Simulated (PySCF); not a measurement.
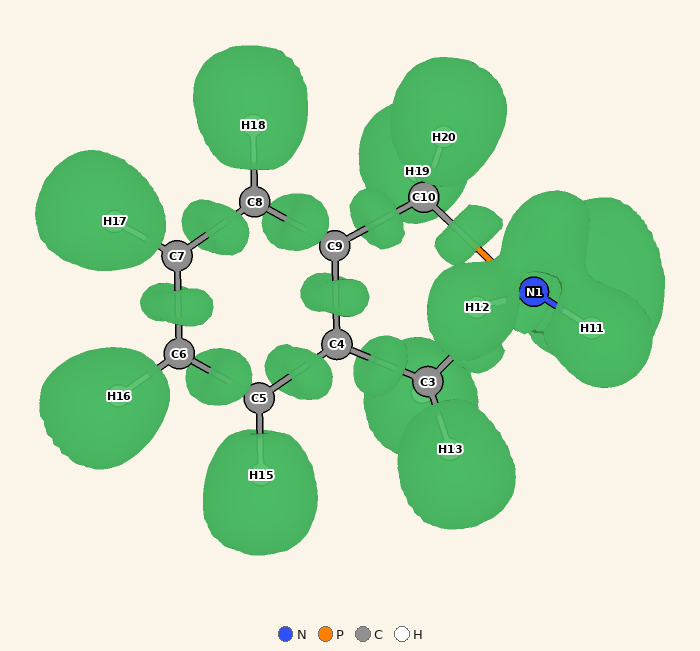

Figure. C$_{8}$H$_{10}$NP (SMILES NP1Cc2ccccc2C1). Isosurface of the ELF at 0.8 (green), seen across its widest extent. Core shells and regions of very low density are left out.

Geometry: PBE0-D3(BJ)/def2-SVP.

All numbers below come from PySCF, B3LYP/def2-SVPD, SCF density, gas phase.

```yaml
atoms:
  - { symbol: N, position_ang: [2.7670, 0.2272, 1.0107] }
  - { symbol: P, position_ang: [2.6914, 0.5329, -0.6743] }
  - { symbol: C, position_ang: [1.5505, -0.8215, -1.3057] }
  - { symbol: C, position_ang: [0.1771, -0.4875, -0.7900] }
  - { symbol: C, position_ang: [-0.8836, -1.3797, -0.6307] }
  - { symbol: C, position_ang: [-2.1059, -0.9268, -0.1332] }
  - { symbol: C, position_ang: [-2.2708, 0.4166, 0.2046] }
  - { symbol: C, position_ang: [-1.2142, 1.3143, 0.0478] }
  - { symbol: C, position_ang: [0.0108, 0.8658, -0.4466] }
  - { symbol: C, position_ang: [1.2410, 1.7081, -0.6578] }
  - { symbol: H, position_ang: [3.5994, -0.2671, 1.3127] }
  - { symbol: H, position_ang: [1.9341, -0.1408, 1.4676] }
  - { symbol: H, position_ang: [1.9100, -1.8147, -0.9940] }
  - { symbol: H, position_ang: [1.5737, -0.8037, -2.4112] }
  - { symbol: H, position_ang: [-0.7536, -2.4336, -0.8915] }
  - { symbol: H, position_ang: [-2.9335, -1.6281, -0.0014] }
  - { symbol: H, position_ang: [-3.2272, 0.7660, 0.6013] }
  - { symbol: H, position_ang: [-1.3415, 2.3655, 0.3198] }
  - { symbol: H, position_ang: [1.2008, 2.2285, -1.6318] }
  - { symbol: H, position_ang: [1.3910, 2.4733, 0.1185] }
```

Question: What do the ELF domains correspond to?

Answer: The ELF exceeds this value in eight regions between bonded C–C atoms (shared pairs), two regions between bonded C–P atoms (shared pairs), eight regions around hydrogen nuclei, one lobe on P, pointing away from the bonds (lone pairs) and one joined region spread over several atoms (H, N), in which their bonds and any lone pairs are merged.

Values along some short contacts:
C–C (1.40 Å): the ELF peaks at about 0.95 between the atoms; localised, covalent bonding. P–N (1.71 Å): the ELF peaks at about 0.90 between the atoms: a polar covalent bond.

Run time: the TDDFT B3LYP/def2-SVPD run behind this (20 atoms in its input) took 15 min (wall time) on one thread of Arm Neoverse N1, with a peak memory of 1.2 GiB. The host was shared with other jobs.
